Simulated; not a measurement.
**C2H6GeS: atomisation energy, by script**

How much energy holds C2H6GeS together? Aim: an atomisation energy, for C2H6GeS, run from a script. SMILES: C[C](=S)[GeH3].

Program: an electronic-structure code, driven from Python. Level of theory: B3LYP/6-31G*. These are calculated values, not measurements.

**1. The system**

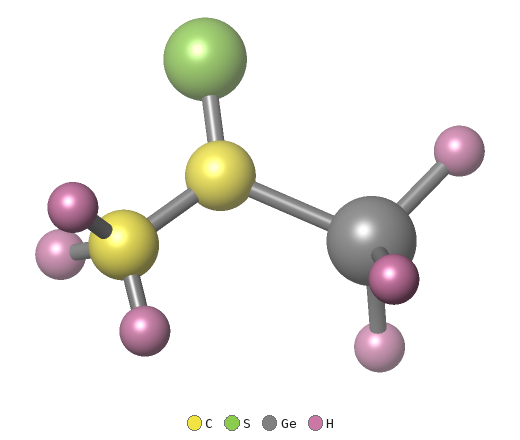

The starting structure, viewed from a chosen angle; carbon yellow, sulfur green, germanium grey, hydrogen pink.

No structure file is read: the coordinates are typed or built in the script.

**2. The code**

The input, c2h6ges_tae.py:

```python
"""Energy to split C2H6GeS into its atoms."""

from collections import Counter

import dft as az


def energy_of(molecule, charge=0, unpaired=0):
    calc = molecule.calculation().basis(gaussian="6-31G*").functional("b3lyp")
    if charge:
        calc = calc.charge(charge)
    if unpaired:
        calc = calc.spin("collinear", total=unpaired)
    report = calc.run(threads=1).report
    if report["published_state_doubts"]:
        print("  doubts:", report["published_state_doubts"])
    return report["free_energy_ev"]


def main() -> None:
    mol = (
        az.Crystal.molecule()
        .atom("C", (-0.3018, 1.176, -0.7548))
        .atom("C", (-0.3815, -0.2636, -0.5397))
        .atom("S", (-1.0963, -1.1223, -1.473))
        .atom("Ge", (0.58, -1.0138, 0.9866))
        .atom("H", (0.2234, 1.7186, 0.0222))
        .atom("H", (-1.3847, 1.6427, -0.7711))
        .atom("H", (0.1648, 1.4519, -1.7342))
        .atom("H", (0.3663, -2.5476, 0.985))
        .atom("H", (-0.105, -0.4152, 2.3258))
        .atom("H", (2.0179, -0.6778, 0.9561))
    )

    # unpaired electrons of the ground-state atoms
    unpaired = {"C": 2, "S": 2, "Ge": 2, "H": 1}
    counts = Counter(site.symbol for site in mol.cartesian_sites)
    atom_energy = {s: energy_of(az.Crystal.molecule().atom(s, (0, 0, 0)), 0, unpaired[s]) for s in counts}
    whole = energy_of(mol, 0, 0)
    for s, e in atom_energy.items():
        print(f"{s:2s} x{counts[s]}  {e:14.5f} eV")
    print(f"C2H6GeS: {whole:.5f} eV")
    split = sum(counts[s] * e for s, e in atom_energy.items()) - whole
    print(f"atomisation energy (no zero-point term): {96.485332 * split:.1f} kJ/mol, {split / sum(counts.values()):.3f} eV an atom")


if __name__ == "__main__":
    main()
```

**3. The input behind the calls**

The engine receives this input (first run):

```yaml
crystal:
  periodic: [false, false, false]
  atoms:
    - { symbol: C, position_ang: [0.0, 0.0, 0.0] }
basis:
  gaussian:
    orbitals: "6-31G*"
hamiltonian:
  xc: b3lyp
magnetization:
  spin_polarized: true
  initial_magnetization: 2.0
```

**4. Running it**

Started as:

```
> python c2h6ges_tae.py
```

Standard output:

```text
C  x2     -1029.84974 eV
S  x1    -10832.98872 eV
Ge x1    -56509.65338 eV
H  x6       -13.61312 eV
C2H6GeS: -69516.98692 eV
atomisation energy (no zero-point term): 3180.8 kJ/mol, 3.297 eV an atom
```

It took 5.3 s on 1 thread of Arm Neoverse V2, shared host; peak memory 0.26 GiB.

**5. Inputs of later runs**

The engine's inputs for some of the other runs:

Run 2, against run 1:

```diff
@@ -4 +4 @@
-    - { symbol: C, position_ang: [0.0, 0.0, 0.0] }
+    - { symbol: S, position_ang: [0.0, 0.0, 0.0] }
```

Run 3, against run 1:

```diff
@@ -4 +4 @@
-    - { symbol: C, position_ang: [0.0, 0.0, 0.0] }
+    - { symbol: Ge, position_ang: [0.0, 0.0, 0.0] }
```

Run 5, against run 1:

```diff
@@ -4 +4,10 @@
-    - { symbol: C, position_ang: [0.0, 0.0, 0.0] }
+    - { symbol: C, position_ang: [-0.3018, 1.176, -0.7548] }
+    - { symbol: C, position_ang: [-0.3815, -0.2636, -0.5397] }
+    - { symbol: S, position_ang: [-1.0963, -1.1223, -1.473] }
+    - { symbol: Ge, position_ang: [0.58, -1.0138, 0.9866] }
+    - { symbol: H, position_ang: [0.2234, 1.7186, 0.0222] }
+    - { symbol: H, position_ang: [-1.3847, 1.6427, -0.7711] }
+    - { symbol: H, position_ang: [0.1648, 1.4519, -1.7342] }
+    - { symbol: H, position_ang: [0.3663, -2.5476, 0.985] }
+    - { symbol: H, position_ang: [-0.105, -0.4152, 2.3258] }
+    - { symbol: H, position_ang: [2.0179, -0.6778, 0.9561] }
@@ -10,3 +18,0 @@
-magnetization:
-  spin_polarized: true
-  initial_magnetization: 2.0
```

**6. What each run gave**

The 5 runs, in the order started:

```csv
run,system,unpaired or total moment,energy (eV),<S²>,SCF cycles,CPU time (s)
1,C,2,-1029.8497,2.00,10,0.11
2,S,2,-10832.9887,2.00,11,0.18
3,Ge,2,-56509.6534,2.00,22,0.69
4,H,1,-13.6131,0.75,8,0.05
5,C2H6GeS,not set,-69516.9869,0.00,17,3.9
```

Totals carry meaning only in balanced differences at one level of theory.

**7. Results**

```
                         quantity          value
atomisation energy, no zero point  3180.8 kJ/mol
                    runs compared              5
```

Zero-point motion and spin-orbit terms of the atoms are left out, and both would lower it. 3180.8 kJ/mol from the electronic energies, without the zero-point term. Reading the output:
- The geometry is a force-field or estimated start, not a minimum of this method, and the basis set is short of its limit. All parts are taken at fixed geometry, without zero-point energy.
- b3lyp holds the VWN-RPA fit, as in Gaussian; the form of ORCA and Turbomole is b3lyp5.
